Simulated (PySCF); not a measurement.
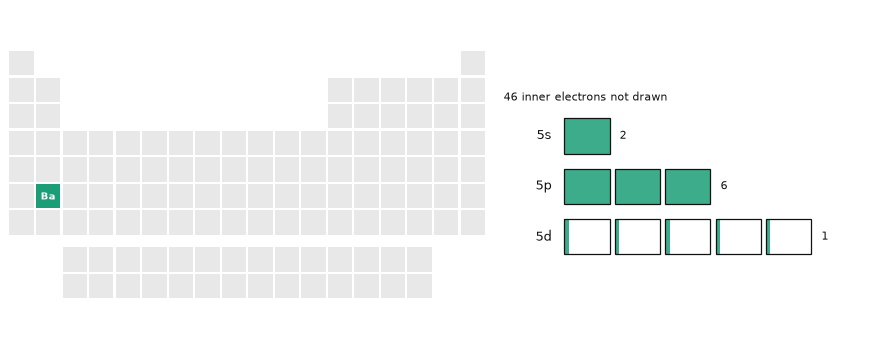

*Left, the place of barium in the periodic table; right, the outer shells of the nominal configuration: a box for each of the 2l + 1 orbitals, shaded by the share of the shell that is filled, with the electron count at the right.*

**Ba⁺: atomic calculation**

- system: Ba⁺, configuration 1s2 2s2 2p6 3s2 3p6 3d10 4s2 4p6 4d10 5s2 5p6 5d1, multiplicity 2.
- method: unrestricted r2SCAN, def2-QZVPPD with ECP46, scalar-relativistic core potential (PySCF)

Input file:
```python
from pyscf import gto, scf, dft, mp, cc
mol = gto.M(atom="Ba 0 0 0", charge=1, spin=1, symmetry="D2h",
            basis="def2-QZVPPD",
            ecp="def2-QZVPPD")
mf = dft.UKS(mol, xc="R2SCAN")
mf.irrep_nelec = {'Ag': (1, 1), 'B1g': (1, 0), 'B1u': (1, 1), 'B2u': (1, 1), 'B3u': (1, 1)}
mf.kernel()
```

The script is an equivalent of what the driver set up; the driver started from orbitals of its own, so the log can be shorter than this script's would be, and it computed the properties (radii, ⟨L²⟩, response) afterwards. It held the occupations shell by shell, which the script's counts by irreducible representation don't always enforce.

Hardware: 1 CPU thread, shared host.

Output (extracts):
```
damping factor = 0
level_shift factor = 0
DIIS = <class 'pyscf.scf.diis.CDIIS'>
diis_start_cycle = 1
diis_space = 10
diis_damp = 0
SCF conv_tol = 1e-09
SCF conv_tol_grad = None
number electrons alpha = 5  beta = 4
XC functionals = R2SCAN
    J. W. Furness, A. D. Kaplan, J. Ning, J. P. Perdew, and J. Sun.,  J. Phys. Chem. Lett. 11, 8208-8215 (2020)
    J. W. Furness, A. D. Kaplan, J. Ning, J. P. Perdew, and J. Sun.,  J. Phys. Chem. Lett. 11, 9248-9248 (2020)
    J. W. Furness, A. D. Kaplan, J. Ning, J. P. Perdew, and J. Sun.,  J. Phys. Chem. Lett. 11, 8208-8215 (2020)
    J. W. Furness, A. D. Kaplan, J. Ning, J. P. Perdew, and J. Sun.,  J. Phys. Chem. Lett. 11, 9248-9248 (2020)
cycle= 1 E= -25.2528701812042  delta_E= -0.00261  |g|= 0.0141  |ddm|= 0.276
cycle= 2 E= -25.2529989047584  delta_E= -0.000129  |g|= 0.00374  |ddm|= 0.0495
cycle= 3 E= -25.2530090866357  delta_E= -1.02e-05  |g|= 0.000482  |ddm|= 0.0122
cycle= 4 E= -25.253009327821  delta_E= -2.41e-07  |g|= 6.15e-05  |ddm|= 0.000988
cycle= 5 E= -25.2530093308462  delta_E= -3.03e-09  |g|= 2.88e-06  |ddm|= 0.000108
cycle= 6 E= -25.2530093308529  delta_E= -6.72e-12  |g|= 1.27e-07  |ddm|= 7.25e-06
converged SCF energy = -25.2530093308529  <S^2> = 0.75212077  2S+1 = 2.0021196
```

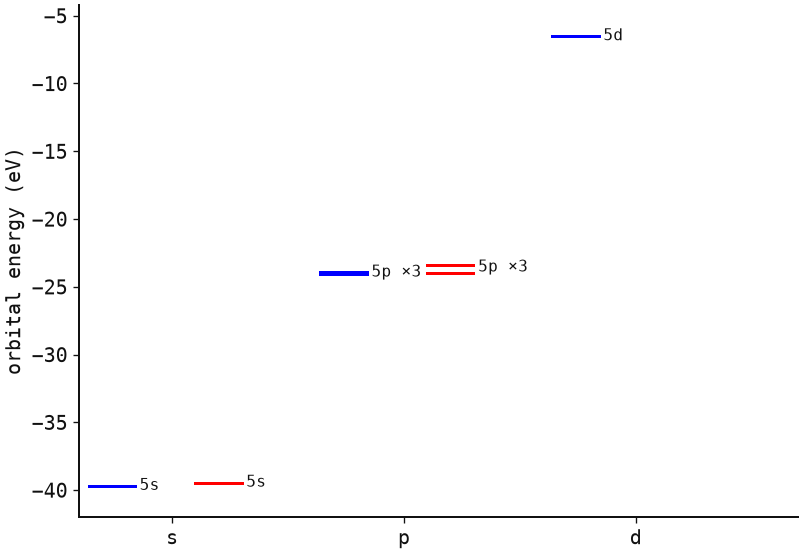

*Orbital energies of the mean field, from the top down to −39.7 eV, by angular momentum, α spin at the left of each column and β at the right; ×n counts the orbitals under one label.*

The highest filled orbital is 5d α at −6.51 eV, the lowest empty one s α at −6.43 eV.

Results in brief:

```tsv
quantity	value
outcome	converged
total energy (valence electrons, under a core potential)	−25.253009 hartree
⟨S²⟩	0.752
⟨L²⟩	6.02
SCF iterations	6
CPU time	0.61 s (integrals apart)
```

Remarks:

This is not the ground configuration of the species.
